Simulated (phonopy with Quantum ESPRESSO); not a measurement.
# Vibrational modes of SnO₂

A single layer of SnO₂ with a hexagonal cell, 2.4 Å from its lowest to its highest nuclei, a = 3.042 Å in the plane. The arrows show how the atoms move in three of the vibrations at the zone centre; half a period later all arrows turn round. Modes computed with LDA in Quantum ESPRESSO and phonopy by finite displacements in a 1 × 1 × 1 supercell (15 × 15 × 1 k-points for the unit cell).

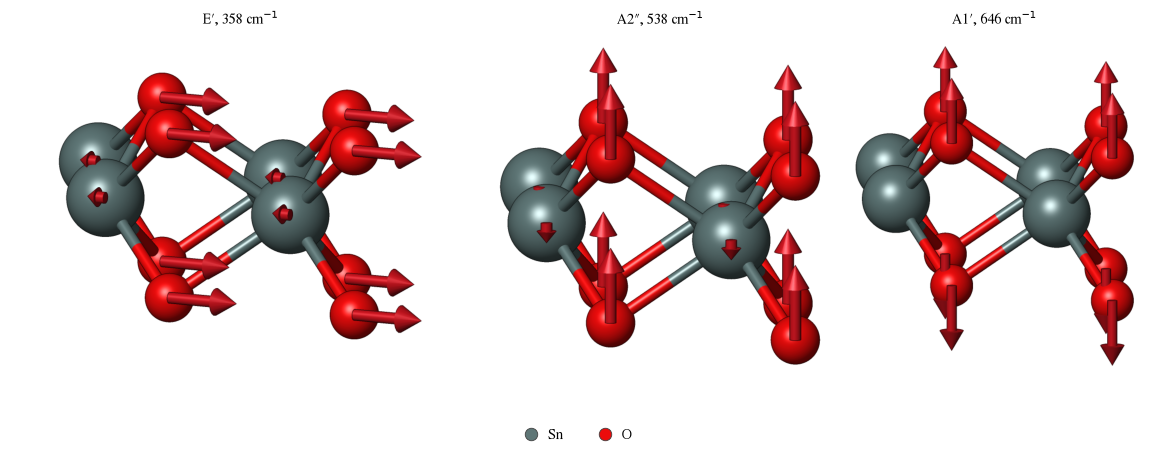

- The E′ mode at 358 cm⁻¹ is twofold, so the motion can also point elsewhere; in it O has 79 % of the kinetic energy.
- The A2″ mode at 538 cm⁻¹: O has 79 % of the kinetic energy.
- The A1′ mode at 646 cm⁻¹: the Sn atom stays at rest and the O atoms move.

Measured cost: 3.9 min on 2 threads of Arm Neoverse V2, shared host (Quantum ESPRESSO, forces on displaced supercells, LDA, SnO2, 3 atoms, k-mesh 15×15×1, supercell 1×1×1).

[This study's Quantum ESPRESSO runs used version 7.5.]
